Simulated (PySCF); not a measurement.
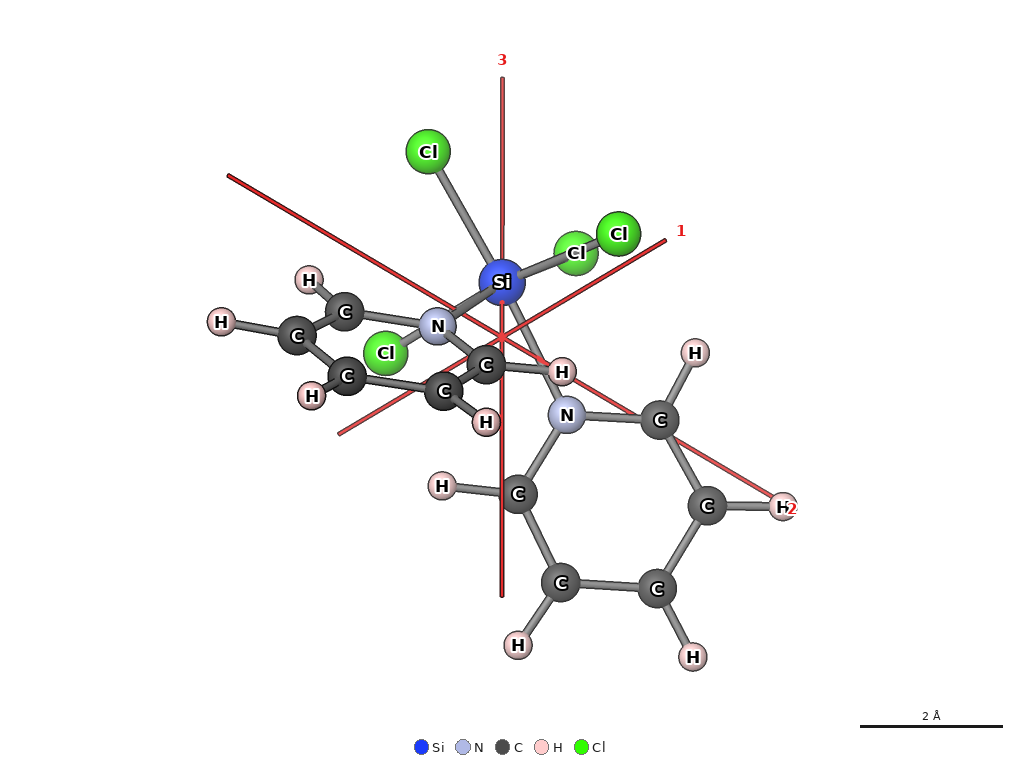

The three principal axes of inertia are drawn and numbered. Distant atoms are faded towards the background colour. Computed geometry: PBE0-D3(BJ)/def2-SVP optimisation. No frequency run is at hand to confirm it as a minimum. Masses are those of the most abundant isotopes; constants are for the rigid equilibrium geometry.

Q: Which line is the a axis (least moment of inertia), which b and which c?

A: a is line 2, b is line 3, c is line 1; the moments are 1384, 1616, 2163 u Å².

Q: What kind of rotor is it, and what are its rotational constants in MHz?

A: An asymmetric top (C2): A = 365, B = 313, C = 234 MHz. Ray's parameter κ is 0.20, nearer the oblate limit.

Time and hardware: the PBE0-D3(BJ)/def2-SVP geometry optimisation behind this (27 atoms in its input) took 18 min of wall time on 2 threads of Intel Xeon Platinum 8488C, with a peak memory of 3.4 GiB. The host was shared with other jobs.
